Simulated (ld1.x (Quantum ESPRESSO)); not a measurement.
# A PAW potential for lanthanum, from input to tests

Task: generate the file, and judge it by its errors in other configurations, its logarithmic derivatives, its ghosts and its cutoff.

The numbers are computed with ld1.x (Quantum ESPRESSO) 7.5 (PBE, scalar-relativistic, spin-unpolarised reference atom).

## (1) The design

Typed settings, in words:

```
element                 : lanthanum (La, Z = 57)
type                    : PAW
frozen core             : [Kr] 4d10
valence charge          : 11
reference configuration : 4f0 5s2 5p6 5d1 6s2 6p0
partial waves           : 5s (bound): rcut 2.80, rcutus 3.00 bohr; 6s (bound): rcut 2.80, rcutus 3.00 bohr; 5p (bound): rcut 2.85, rcutus 3.25 bohr; 6p (bound, empty): rcut 2.85, rcutus 3.25 bohr; 5d (bound): rcut 3.10, rcutus 4.05 bohr; 5d channel at 3 Ry: rcut 3.10, rcutus 4.05 bohr; 4f (bound, empty): rcut 1.20, rcutus 1.60 bohr; 4f channel at 3.8 Ry: rcut 1.20, rcutus 1.60 bohr
local potential         : all-electron potential smoothed inside 1.75 bohr (lloc = -1)
core correction         : not asked for
augmentation charge     : PSQ, inside the norm-conserving radii
```

An earlier all-electron run gives the scale for the radii.

All-electron outer shells of the reference configuration (PBE, scalar-relativistic, ld1.x):

```
shell  level (eV)  outermost node (bohr)  outermost maximum (bohr)
   4p     -200.00                   0.34                      0.63
   4d     -103.85                   0.32                      0.68
   5s      -38.92                   0.77                      1.41
   5p      -22.40                   0.83                      1.58
   4f       -4.35                      –                      0.75
   6s       -3.68                   1.86                      3.84
   5d       -3.09                   0.95                      2.21
   6p       -1.35                   2.21                      4.93
```

## (2) The generation run

Input file La.in:

```
 &input
   title='La', zed=57., rel=1, dft='PBE', iswitch=3,
   config='[Xe] 4f0 5d1 6s2 6p0',
   nld=4, rlderiv=4.40, eminld=-5.0, emaxld=5.0, deld=0.02
 /
 &inputp
   pseudotype=3, lpaw=.true., tm=.true., lloc=-1, rcloc=1.75,
   nlcc=.false.,
   which_augfun='PSQ', rmatch_augfun_nc=.true.,
   file_pseudopw='La.UPF', file_wfcaegen='ae.wfc', file_wfcncgen='nc.wfc', file_beta='beta', file_chi='chi', file_wfcusgen='us.wfc'
 /
8
5S  1  0   2.00   0.00  2.80  3.00  0.0
6S  2  0   2.00   0.00  2.80  3.00  0.0
5P  2  1   6.00   0.00  2.85  3.25  0.0
6P  3  1   0.00   0.00  2.85  3.25  0.0
5D  3  2   1.00   0.00  3.10  4.05  0.0
5D  3  2   0.00   3.00  3.10  4.05  0.0
4F  4  3   0.00   0.00  1.20  1.60  0.0
4F  4  3   0.00   3.80  1.20  1.60  0.0
 &test
   configts(1)='4f0 5s2 5p6 5d1 6s2 6p0'
 /
```

The run is started by

```sh
ld1.x < La.in > La.out
```

What the program wrote to La.out (without the banner and most projector matrices):

```text
     Program LD1 v.7.5
     --------------------------- All-electron run ----------------------------

     La
     scalar relativistic calculation

     atomic number is 57.00
     dft =PBE   lsd =0 sic =0 latt =0  beta=0.20 tr2=1.0E-14
     Exchange-correlation= PBE
                           (   1   4   3   4   0   0   0)
     mesh =1253 r(mesh) = 100.17801 a.u. xmin = -7.00 dx = 0.01250
     1 Ry =  13.60569312 eV, c = 137.03599908

     n l     nl                  e(Ry)          e(Ha)          e(eV)
     1 0     1S 1( 2.00)     -2848.2624     -1424.1312    -38752.5841
     2 0     2S 1( 2.00)      -453.4136      -226.7068     -6169.0067
     2 1     2P 1( 6.00)      -406.3601      -203.1801     -5528.8112
     3 0     3S 1( 2.00)       -96.9800       -48.4900     -1319.4804
     3 1     3P 1( 6.00)       -81.9569       -40.9784     -1115.0800
     4 0     4S 1( 2.00)       -19.5843        -9.7922      -266.4581
     4 1     4P 1( 6.00)       -14.6996        -7.3498      -199.9978
     3 2     3D 1(10.00)       -60.3798       -30.1899      -821.5086
     5 0     5S 1( 2.00)        -2.8608        -1.4304       -38.9238
     5 1     5P 1( 6.00)        -1.6464        -0.8232       -22.4001
     4 2     4D 1(10.00)        -7.6327        -3.8164      -103.8486
     4 3     4F 1( 0.00)        -0.3194        -0.1597        -4.3451
     5 2     5D 1( 1.00)        -0.2271        -0.1136        -3.0902
     6 0     6S 1( 2.00)        -0.2704        -0.1352        -3.6794
     6 1     6P 1( 0.00)        -0.0994        -0.0497        -1.3518

     final scf error:  7.1E-15 reached in  24 iterations

     Etot =  -16986.577802 Ry,   -8493.288901 Ha, -231114.164786 eV

     Ekin =   17968.644727 Ry,    8984.322364 Ha,  244475.865997 eV
     Encl =  -41108.807198 Ry,  -20554.403599 Ha, -559313.815392 eV
     Eh   =    6559.768131 Ry,    3279.884065 Ha,   89250.192145 eV
     Exc  =    -406.183462 Ry,    -203.091731 Ha,   -5526.407536 eV

     normalization and overlap integrals

     s(1S/1S) =  1.000000  <r> =   0.0251  <r2> =    0.0009  r(max) =   0.0161
     s(2S/2S) =  1.000000  <r> =   0.1074  <r2> =    0.0136  r(max) =   0.0914
     s(2P/2P) =  1.000000  <r> =   0.0942  <r2> =    0.0108  r(max) =   0.0729
     s(3S/3S) =  1.000000  <r> =   0.2852  <r2> =    0.0929  r(max) =   0.2610
     s(3P/3P) =  1.000000  <r> =   0.2832  <r2> =    0.0930  r(max) =   0.2546
     s(4S/4S) =  1.000000  <r> =   0.6542  <r2> =    0.4827  r(max) =   0.6108
     s(4P/4P) =  1.000000  <r> =   0.6931  <r2> =    0.5459  r(max) =   0.6341
     s(3D/3D) =  1.000000  <r> =   0.2600  <r2> =    0.0797  r(max) =   0.2111
     s(5S/5S) =  1.000000  <r> =   1.5570  <r2> =    2.7222  r(max) =   1.4112
     s(5P/5P) =  1.000000  <r> =   1.8039  <r2> =    3.6867  r(max) =   1.5792
     s(4D/4D) =  1.000000  <r> =   0.7675  <r2> =    0.6831  r(max) =   0.6750
     s(4F/4F) =  1.000000  <r> =   1.1808  <r2> =    1.8762  r(max) =   0.7460
     s(5D/5D) =  1.000000  <r> =   3.0007  <r2> =   10.8668  r(max) =   2.2132
     s(6S/6S) =  1.000000  <r> =   4.4227  <r2> =   22.1303  r(max) =   3.8361
     s(6P/6P) =  1.000000  <r> =   5.9851  <r2> =   41.0268  r(max) =   4.9256

     ------------------------ End of All-electron run ------------------------

     --------------------- Generating PAW atomic setup --------------------

      Generating local potential from pseudized AE potential:
      Matching radius rcloc =   1.7500

      Local pseudo, rcloc= 1.745 Estimated cut-off energy=     8.14 Ry

      Computing core charge for PAW:

       r > 1.14 : true rho core
       r < 1.14 : rho core = a sin(br)/r    a=  14.29  b=   2.38

      Integrated core pseudo-charge :   8.66
      Wfc-us  5S rcutus= 3.025  Estimated cut-off energy=     6.36 Ry
      Wfc-us  6S rcutus= 3.025  Estimated cut-off energy=    12.94 Ry
      Wfc-us  5P rcutus= 3.261  Estimated cut-off energy=     8.26 Ry
      Wfc-us  6P rcutus= 3.261  Estimated cut-off energy=    15.46 Ry
      Wfc-us  5D rcutus= 4.083  Estimated cut-off energy=     7.03 Ry
      Wfc-us  5D rcutus= 4.083  Estimated cut-off energy=    10.86 Ry
      Wfc-us  4F rcutus= 1.619  Estimated cut-off energy=    60.25 Ry
      Wfc-us  4F rcutus= 1.619  Estimated cut-off energy=    53.96 Ry

     Required augmentation: PSQ   radius:    4.050000

     Q pseudized with Bessel functions
     Expected ecutrho=     398.5992 due to l1=  2   l2=  3

     Estimated PAW energy = -457.874084 Ryd

     The PAW screened D coefficients
     3.86013     5.24955     0.00000     0.00000     0.00000     0.00000
     0.00000     0.00000
     5.24955     4.95702     0.00000     0.00000     0.00000     0.00000
     0.00000     0.00000
     0.00000     0.00000     0.03341     1.36934     0.00000     0.00000
     0.00000     0.00000
     0.00000     0.00000     1.36934     1.37792     0.00000     0.00000
     0.00000     0.00000
     0.00000     0.00000     0.00000     0.00000    -0.06946     0.04997
     0.00000     0.00000
     0.00000     0.00000     0.00000     0.00000     0.04997     0.43824
     0.00000     0.00000
     0.00000     0.00000     0.00000     0.00000     0.00000     0.00000
    -1.71342     0.11638
     0.00000     0.00000     0.00000     0.00000     0.00000     0.00000
     0.11638     0.84884

     The PAW descreened D coefficients (US)
     4.58137     1.14685     0.00000     0.00000     0.00000     0.00000
     0.00000     0.00000
     1.14685     0.44510     0.00000     0.00000     0.00000     0.00000
     0.00000     0.00000
     0.00000     0.00000     3.42329    -0.01643     0.00000     0.00000
     0.00000     0.00000
     0.00000     0.00000    -0.01643    -2.11694     0.00000     0.00000
     0.00000     0.00000
     0.00000     0.00000     0.00000     0.00000     1.07681     1.89769
     0.00000     0.00000
     0.00000     0.00000     0.00000     0.00000     1.89769     2.39936
     0.00000     0.00000
     0.00000     0.00000     0.00000     0.00000     0.00000     0.00000
     6.45333     5.49420
     0.00000     0.00000     0.00000     0.00000     0.00000     0.00000
     5.49420     4.30171

     ------------------- End of pseudopotential generation -------------------

     [... the all-electron block is printed once more ...]


     Computing logarithmic derivative in   4.37418
     Computing logarithmic derivative in   4.37418
     Computing the partial wave expansion
     R is outside the sphere for l=    0 j= 0.00
     R is outside the sphere for l=    0 j= 0.00
     R is outside the sphere for l=    1 j= 0.00
     R is outside the sphere for l=    1 j= 0.00
     R is outside the sphere for l=    2 j= 0.00
     R is outside the sphere for l=    2 j= 0.00
     R is outside the sphere for l=    3 j= 0.00
     R is outside the sphere for l=    3 j= 0.00

     ---------------------- Testing the pseudopotential ----------------------

     La
     scalar relativistic calculation

     atomic number is 57.00   valence charge is 11.00
     dft = SLA  PW   PBX  PBC   lsd =0 sic =0 latt =0  beta=0.20 tr2=1.0E-14
     mesh =1253 r(mesh) = 100.17801 xmin = -7.00 dx = 0.01250

     n l     nl             e AE (Ry)        e PS (Ry)    De AE-PS (Ry)
     4 3     4F   1( 0.00)       -0.31936       -0.31920       -0.00016
     1 0     5S   1( 2.00)       -2.86085       -2.86074       -0.00011
     2 1     5P   1( 6.00)       -1.64638       -1.64629       -0.00008
     3 2     5D   1( 1.00)       -0.22713       -0.22710       -0.00003
     2 0     6S   1( 2.00)       -0.27043       -0.27043        0.00000
     3 1     6P   1( 0.00)       -0.09935       -0.09936        0.00001

     eps = 8.4E-15  iter = 13

     Etot =  -16986.577802 Ry,   -8493.288901 Ha, -231114.164786 eV
     Etotps =  -457.874080 Ry,    -228.937040 Ha,   -6229.694218 eV

     Ekin =     107.411830 Ry,      53.705915 Ha,    1461.412391 eV
     Encl =    -208.350315 Ry,    -104.175157 Ha,   -2834.750442 eV
     Ehrt =      49.248238 Ry,      24.624119 Ha,     670.056418 eV
     Ecxc =    -406.183833 Ry,    -203.091917 Ha,   -5526.412585 eV

     ---------------------- End of pseudopotential test ----------------------
```

Run time: 2.9 s. Hardware: 1 thread of Intel Xeon 6975P-C, shared host. (Generation and the later configuration tests together.)

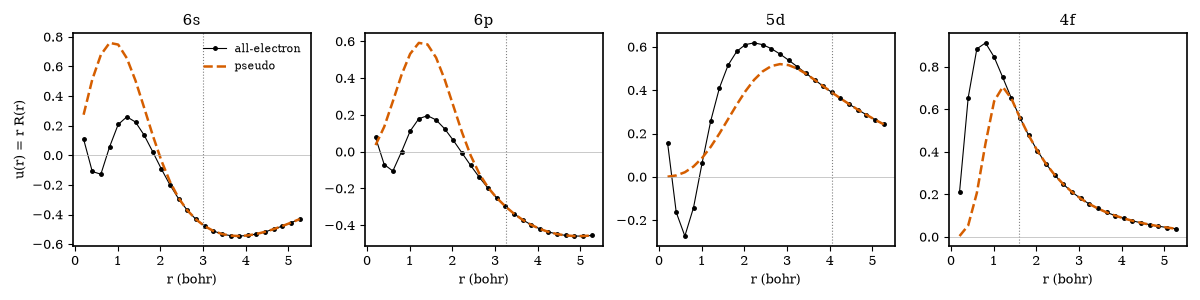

Bound waves of the atom and their pseudo partners (6s, 6p, 5d, 4f), with the matching radii dotted. The curves join 26 sampled radii, too few to resolve the innermost nodes.

## (3) Configuration tests

Input file La.test.in:

```
 &input
   title='La', zed=57., rel=1, dft='PBE', iswitch=2,
   config='[Xe] 4f0 5d1 6s2 6p0'
 /
 &test
   file_pseudo='La.UPF', nconf=8,
   configts(1)='4f0 5s2 5p6 5d1 6s2 6p0',
   configts(2)='4f0 5s2 5p6 5d1 6s1 6p0',
   configts(3)='4f0 5s2 5p6 5d1 6s0 6p0',
   configts(4)='4f0 5s2 5p6 5d0 6s0 6p0',
   configts(5)='4f0 5s2 5p6 5d1 6s0 6p2',
   configts(6)='4f0 5s2 5p6 5d1.5 6s1.5 6p0',
   configts(7)='4f0 5s2 5p6 5d1 6s1.5 6p0',
   configts(8)='4f1 5s2 5p6 5d0 6s2 6p0'
 /
```

The run is started by

```sh
ld1.x < La.test.in > La.test.out
```

La.test.out, the pseudopotential blocks:

```text
     ---------------------- Testing the pseudopotential ----------------------

     La
     scalar relativistic calculation

     atomic number is 57.00   valence charge is 11.00
     dft =SLA  PW   PBX  PBC   lsd =0 sic =0 latt =0  beta=0.20 tr2=1.0E-14
     mesh =1253 r(mesh) = 100.17801 xmin = -7.00 dx = 0.01250

     n l     nl             e AE (Ry)        e PS (Ry)    De AE-PS (Ry)
     4 3     4F   1( 0.00)       -0.31936       -0.31920       -0.00016
     1 0     5S   1( 2.00)       -2.86085       -2.86074       -0.00011
     2 1     5P   1( 6.00)       -1.64638       -1.64629       -0.00008
     3 2     5D   1( 1.00)       -0.22713       -0.22710       -0.00003
     2 0     6S   1( 2.00)       -0.27043       -0.27043        0.00000
     3 1     6P   1( 0.00)       -0.09935       -0.09936        0.00001

     eps = 8.5E-15  iter = 13

     Etot =  -16986.577802 Ry,   -8493.288901 Ha, -231114.164785 eV
     Etotps =  -457.874080 Ry,    -228.937040 Ha,   -6229.694218 eV

     Ekin =     107.411829 Ry,      53.705915 Ha,    1461.412387 eV
     Encl =    -208.350314 Ry,    -104.175157 Ha,   -2834.750438 eV
     Ehrt =      49.248238 Ry,      24.624119 Ha,     670.056418 eV
     Ecxc =    -406.183833 Ry,    -203.091917 Ha,   -5526.412585 eV

     ---------------------- End of pseudopotential test ----------------------
```

7 tests gave no usable energy difference (4f0 5s2 5p6 5d1 6s1 6p0; 4f0 5s2 5p6 5d1 6s0 6p0; 4f0 5s2 5p6 5d0 6s0 6p0; 4f0 5s2 5p6 5d1 6s0 6p2; others); the test run stopped with "negative rho".

## (4) Does it scatter like the atom?

Taken from the files of the generation run. The phase is arctan(r·u′/u) with u = r·R, unwrapped, with energies in Ry. A pole is an energy at which the radial function vanishes at the test radius. The pseudo phase is shifted by a multiple of π to meet the all-electron one at the reference energy. Levels narrower than the energy grid can be missing from the poles. Left out: s, p, where the overlap operator is not positive , so their phases aren't trusted. The last column is the largest difference on the grid between −1 and +1 Ry.

| channel | radius (bohr) | reference (Ry) | poles AE | poles PS | window around the reference with phases within 0.05 rad (Ry) | largest difference near zero (rad) |
| --- | --- | --- | --- | --- | --- | --- |
| d | 4.37 | -0.23 | -0.06, 2.20 | -0.06, 2.19 | below 3.7 | 0.021 |
| f | 4.37 | -0.32 | -0.30, 1.48, 4.03 | -0.30, 1.48, 4.03 | the whole range | 0.018 |

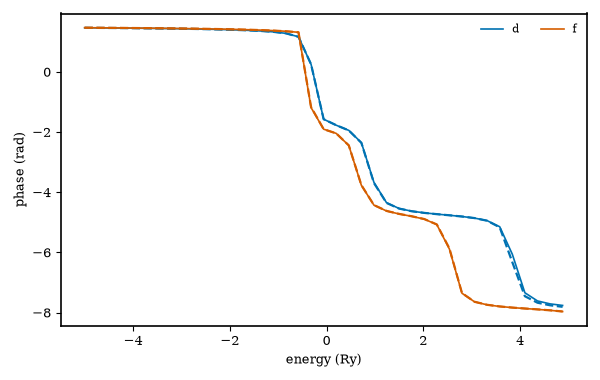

Phases by channel: all-electron solid, pseudo dashed.

## (5) Plane-wave convergence, by spherical Bessel functions

This step uses the generator's waves and projectors in a separate script. Basis: spherical Bessel functions vanishing at 20 bohr, q² up to the cutoff; potential fixed at the reference.

No cutoffs are read. The overlap operator is not positive in s, p (lowest eigenvalue -0.391), so the test is not defined there. The ghost test is not conclusive.

## (6) Outcome

```
                                                quantity                        value
                                                 cutoffs               not determined
                                            bound ghosts               not determined
                                     configuration tests  no usable energy difference
largest phase difference near zero energy, channels read                    0.021 rad
         lowest eigenvalue of the overlap (Bessel basis)                   -0.391 (p)
               density cutoff estimated by the generator                       399 Ry
```

What this shows: The overlap operator is not positive definite in s, p, so a plane-wave run would break down once the basis is large enough. The test run broke off, so later configurations gave nothing; no test gave an energy difference. No cutoffs are read. Ghosts could not be judged. Near zero energy the phases of the channels with partial waves that could be evaluated agree within 0.021 rad.
